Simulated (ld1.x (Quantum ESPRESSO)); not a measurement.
# Neodymium: generating and testing a PAW potential, part 2 of 2

Do these settings give a usable potential? It is generated, then checked for transferability, scattering, ghosts and hardness.

ld1.x (Quantum ESPRESSO) 7.5; PBEsol, scalar-relativistic. Earlier steps stand in the parts before.

## (3) Transferability test

File Nd.test.in:

```
 &input
   title='Nd', zed=60., rel=1, dft='PBESOL', iswitch=2,
   config='[Xe] 4f3 5d1 6s2 6p0'
 /
 &test
   file_pseudo='Nd.UPF', nconf=8,
   configts(1)='4f3 5s2 5p6 5d1 6s2 6p0',
   configts(2)='4f4 5s2 5p6 5d0 6s2 6p0',
   configts(3)='4f4 5s2 5p6 5d0 6s1 6p0',
   configts(4)='4f4 5s2 5p6 5d0 6s0 6p0',
   configts(5)='4f4 5s2 5p6 5d0 6s0 6p2',
   configts(6)='4f4 5s2 5p5 5d0 6s2 6p0',
   configts(7)='4f3 5s2 5p6 5d0 6s0 6p0',
   configts(8)='4f4 5s2 5p6 5d1 6s0 6p0'
 /
```

The run is started by

```bash
ld1.x < Nd.test.in > Nd.test.out
```

Nd.test.out, the pseudopotential blocks, each with the warnings that came before it:

```text
     ---------------------- Testing the pseudopotential ----------------------

     Nd
     scalar relativistic calculation

     atomic number is 60.00   valence charge is 14.00
     dft =SLA  PW   PSX  PSC   lsd =0 sic =0 latt =0  beta=0.20 tr2=1.0E-14
     mesh =1257 r(mesh) = 100.04854 xmin = -7.00 dx = 0.01250

     n l     nl             e AE (Ry)        e PS (Ry)    De AE-PS (Ry)
     4 3     4F   1( 3.00)       -0.51031       -0.51027       -0.00004
     1 0     5S   1( 2.00)       -3.21364       -3.21361       -0.00003
     2 1     5P   1( 6.00)       -1.81372       -1.81370       -0.00002
     3 2     5D   1( 1.00)       -0.21620       -0.21619       -0.00001
     2 0     6S   1( 2.00)       -0.28619       -0.28618       -0.00001
     3 1     6P   1( 0.00)       -0.09748       -0.09748       -0.00000

     eps = 2.6E-15  iter = 26

     Etot =  -19240.804047 Ry,   -9620.402024 Ha, -261784.475306 eV
     Etotps =  -529.739891 Ry,    -264.869946 Ha,   -7207.478397 eV

     Ekin =     215.082735 Ry,     107.541368 Ha,    2926.349689 eV
     Encl =    -406.312758 Ry,    -203.156379 Ha,   -5528.166700 eV
     Ehrt =      98.018928 Ry,      49.009464 Ha,    1333.615450 eV
     Ecxc =    -436.528796 Ry,    -218.264398 Ha,   -5939.276836 eV

     ---------------------- End of pseudopotential test ----------------------

     ---------------------- Testing the pseudopotential ----------------------

     Nd
     [...]
     n l     nl             e AE (Ry)        e PS (Ry)    De AE-PS (Ry)
     4 3     4F   1( 4.00)       -0.13127       -0.12492       -0.00635  !
     1 0     5S   1( 2.00)       -2.97586       -2.98152        0.00566  !
     2 1     5P   1( 6.00)       -1.62408       -1.62891        0.00483
     3 2     5D   1( 0.00)       -0.14202       -0.14304        0.00102
     2 0     6S   1( 2.00)       -0.25871       -0.25930        0.00059
     3 1     6P   1( 0.00)       -0.08940       -0.08921       -0.00019

     eps = 8.8E-15  iter =107

     Etot =  -19240.940559 Ry,   -9620.470279 Ha, -261786.332642 eV
     Etotps =  -529.869465 Ry,    -264.934733 Ha,   -7209.241338 eV
     dEtot_ae =      -0.136512 Ry
     dEtot_ps =      -0.129574 Ry,   Delta E=      -0.006938 Ry

     [...]
     ---------------------- End of pseudopotential test ----------------------

     ---------------------- Testing the pseudopotential ----------------------

     Nd
     [...]
     n l     nl             e AE (Ry)        e PS (Ry)    De AE-PS (Ry)
     4 3     4F   1( 4.00)       -0.56565       -0.55801       -0.00764  !
     1 0     5S   1( 2.00)       -3.41579       -3.42141        0.00562  !
     2 1     5P   1( 6.00)       -2.06296       -2.06778        0.00482
     3 2     5D   1( 0.00)       -0.53851       -0.54017        0.00166
     2 0     6S   1( 1.00)       -0.60250       -0.60343        0.00093
     3 1     6P   1( 0.00)       -0.38282       -0.38280       -0.00003

     eps = 5.1E-15  iter = 59

     Etot =  -19240.513031 Ry,   -9620.256516 Ha, -261780.515835 eV
     Etotps =  -529.441023 Ry,    -264.720512 Ha,   -7203.412089 eV
     dEtot_ae =       0.291016 Ry
     dEtot_ps =       0.298868 Ry,   Delta E=      -0.007852 Ry

     [...]
     ---------------------- End of pseudopotential test ----------------------

     ---------------------- Testing the pseudopotential ----------------------

     Nd
     [...]
     n l     nl             e AE (Ry)        e PS (Ry)    De AE-PS (Ry)
     4 3     4F   1( 4.00)       -1.07310       -1.06358       -0.00952  !
     1 0     5S   1( 2.00)       -3.92943       -3.93498        0.00555  !
     2 1     5P   1( 6.00)       -2.57216       -2.57691        0.00475
     3 2     5D   1( 0.00)       -0.99284       -0.99475        0.00191
     2 0     6S   1( 0.00)       -0.97246       -0.97394        0.00148
     3 1     6P   1( 0.00)       -0.69662       -0.69738        0.00076

     eps = 4.7E-15  iter = 29

     Etot =  -19239.727324 Ry,   -9619.863662 Ha, -261769.825735 eV
     Etotps =  -528.653915 Ry,    -264.326957 Ha,   -7192.702932 eV
     dEtot_ae =       1.076724 Ry
     dEtot_ps =       1.085977 Ry,   Delta E=      -0.009253 Ry

     [...]
     ---------------------- End of pseudopotential test ----------------------

     ---------------------- Testing the pseudopotential ----------------------

     Nd
     [...]
     n l     nl             e AE (Ry)        e PS (Ry)    De AE-PS (Ry)
     4 3     4F   1( 4.00)       -0.29981       -0.29146       -0.00835  !
     1 0     5S   1( 2.00)       -3.15204       -3.15763        0.00559  !
     2 1     5P   1( 6.00)       -1.79759       -1.80245        0.00486
     3 2     5D   1( 0.00)       -0.26928       -0.27093        0.00164
     2 0     6S   1( 0.00)       -0.34653       -0.34734        0.00082
     3 1     6P   1( 2.00)       -0.16321       -0.16325        0.00005

     eps = 9.7E-15  iter =194

     Etot =  -19240.588368 Ry,   -9620.294184 Ha, -261781.540843 eV
     Etotps =  -529.515560 Ry,    -264.757780 Ha,   -7204.426217 eV
     dEtot_ae =       0.215679 Ry
     dEtot_ps =       0.224331 Ry,   Delta E=      -0.008652 Ry

     [...]
     ---------------------- End of pseudopotential test ----------------------

     ---------------------- Testing the pseudopotential ----------------------

     Nd
     [...]
     n l     nl             e AE (Ry)        e PS (Ry)    De AE-PS (Ry)
     4 3     4F   1( 4.00)       -0.89578       -0.88291       -0.01287  !
     1 0     5S   1( 2.00)       -3.73121       -3.73529        0.00407
     2 1     5P   1( 5.00)       -2.34686       -2.35038        0.00352
     3 2     5D   1( 0.00)       -0.72232       -0.72336        0.00104
     2 0     6S   1( 2.00)       -0.71097       -0.71159        0.00061
     3 1     6P   1( 0.00)       -0.45524       -0.45502       -0.00022

     eps = 9.1E-15  iter = 28

     Etot =  -19238.966978 Ry,   -9619.483489 Ha, -261759.480702 eV
     Etotps =  -527.890047 Ry,    -263.945024 Ha,   -7182.309983 eV
     dEtot_ae =       1.837069 Ry
     dEtot_ps =       1.849844 Ry,   Delta E=      -0.012775 Ry

     [...]
     ---------------------- End of pseudopotential test ----------------------

     ---------------------- Testing the pseudopotential ----------------------

     Nd
     [...]
     n l     nl             e AE (Ry)        e PS (Ry)    De AE-PS (Ry)
     4 3     4F   1( 3.00)       -2.26620       -2.26430       -0.00190
     1 0     5S   1( 2.00)       -4.96065       -4.96017       -0.00048
     2 1     5P   1( 6.00)       -3.53348       -3.53321       -0.00028
     3 2     5D   1( 0.00)       -1.76973       -1.76721       -0.00252
     2 0     6S   1( 0.00)       -1.55530       -1.55563        0.00034
     3 1     6P   1( 0.00)       -1.19944       -1.19951        0.00007

     eps = 8.8E-15  iter = 44

     Etot =  -19238.074418 Ry,   -9619.037209 Ha, -261747.336810 eV
     Etotps =  -527.009867 Ry,    -263.504933 Ha,   -7170.334521 eV
     dEtot_ae =       2.729629 Ry
     dEtot_ps =       2.730025 Ry,   Delta E=      -0.000395 Ry

     [...]
     ---------------------- End of pseudopotential test ----------------------

     Warning: convergence not achieved
     ---------------------- Testing the pseudopotential ----------------------

     Nd
     [...]
     n l     nl             e AE (Ry)        e PS (Ry)    De AE-PS (Ry)
     4 3     4F   1( 4.00)       -0.43461       -0.42682       -0.00779  !
     1 0     5S   1( 2.00)       -3.27778       -3.28210        0.00432
     2 1     5P   1( 6.00)       -1.93352       -1.93715        0.00363
     3 2     5D   1( 1.00)       -0.44653       -0.44730        0.00077
     2 0     6S   1( 0.00)       -0.53465       -0.53519        0.00054
     3 1     6P   1( 0.00)       -0.33052       -0.33037       -0.00016

     eps = 6.0E-13  iter =201

     Etot =  -19240.436679 Ry,   -9620.218339 Ha, -261779.477004 eV
     Etotps =  -529.365107 Ry,    -264.682553 Ha,   -7202.379195 eV
     dEtot_ae =       0.367368 Ry
     dEtot_ps =       0.374784 Ry,   Delta E=      -0.007416 Ry

     [...]
     ---------------------- End of pseudopotential test ----------------------
```

Excitation and ionisation energies from 4f3 5s2 5p6 5d1 6s2 6p0, with the error of the potential. A star marks tests that logged a warning.

```tsv
valence configuration	charge	ΔE all-electron (eV)	error AE − PS (meV)
4f4 5s2 5p6 5d0 6s2 6p0	0	-1.857	-94
4f4 5s2 5p6 5d0 6s1 6p0	+1	3.959	-107
4f4 5s2 5p6 5d0 6s0 6p0	+2	14.650	-126
4f4 5s2 5p6 5d0 6s0 6p2	0	2.934	-118
4f4 5s2 5p5 5d0 6s2 6p0	+1	24.995	-174
4f3 5s2 5p6 5d0 6s0 6p0	+3	37.138	-5.4
4f4 5s2 5p6 5d1 6s0 6p0 *	+1	4.998	-101
```

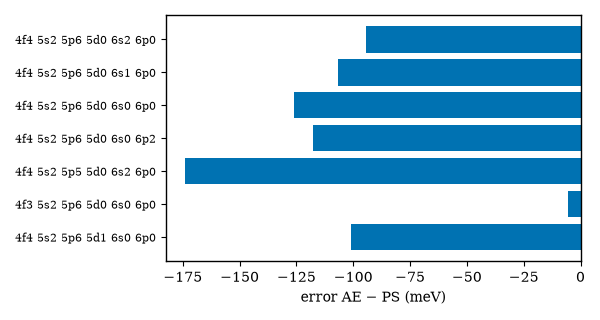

Error of the potential in each test configuration.

## (4) Scattering by logarithmic derivatives

Taken from the files of the generation run. The phase is arctan(r·u′/u) with u = r·R, unwrapped, with energies in Ry. A pole is an energy at which the radial function vanishes at the test radius. The pseudo phase is shifted by a multiple of π to meet the all-electron one at the reference energy. Levels narrower than the energy grid can be missing from the poles. Left out: p, where the overlap operator is not positive , so their phases aren't trusted. The last column is the largest difference on the grid between −1 and +1 Ry.

| channel | radius (bohr) | reference (Ry) | poles AE | poles PS | window around the reference with phases within 0.05 rad (Ry) | largest difference near zero (rad) |
| --- | --- | --- | --- | --- | --- | --- |
| s | 4.10 | -0.29 | -3.21, 0.50, 4.19 | -3.21, 0.50, 3.74 | below 1.8 | 0.001 |
| d | 4.10 | -0.22 | -0.02, 2.51 | -0.02, 2.52 | below 0.7 | 0.177 |
| f | 4.10 | -0.51 | -0.51, 1.67, 4.55 | -0.51, 1.68, 4.66 | below 2.7 | 0.001 |

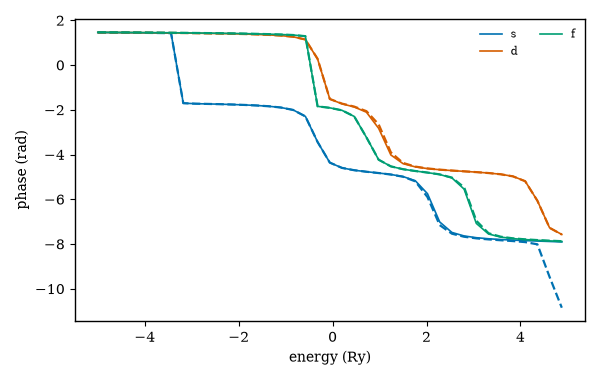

All-electron (solid) and pseudo (dashed) phases against energy.

## (5) Cutoff and ghost test in a Bessel basis

A separate test, outside the generator: the pseudo-atom's Hamiltonian at the reference potential is diagonalised in spherical Bessel functions j_l(qr) that vanish at 20 bohr, with q² up to the cutoff.

No cutoffs are read. The overlap operator is not positive in p (lowest eigenvalue -0.053), so the test is not defined there. The ghost test is not conclusive.

## (6) What came out

What follows sums up all 2 parts.

```
                                                quantity                                  value
                                                 cutoffs                         not determined
                                            bound ghosts                         not determined
                            largest test error (AE − PS)  -174 meV, for 4f4 5s2 5p5 5d0 6s2 6p0
largest phase difference near zero energy, channels read                              0.177 rad
         lowest eigenvalue of the overlap (Bessel basis)                             -0.053 (p)
               density cutoff estimated by the generator                                 257 Ry
```

**Reading.** The overlap operator is not positive definite in p, so a plane-wave run would break down once the basis is large enough. By total energies transferability is poor: the largest error is 174 meV on 25.0 eV, for 4f4 5s2 5p5 5d0 6s2 6p0. No cutoffs are read. Ghosts could not be judged. Of the channels read, d scatters worst near zero energy, by up to 0.18 rad. These are tests on the free atom; a crystal test is still owed.

The calculation behind this took 6.8 s on one thread of Arm Neoverse V1. The machine was shared, so the time is rough.
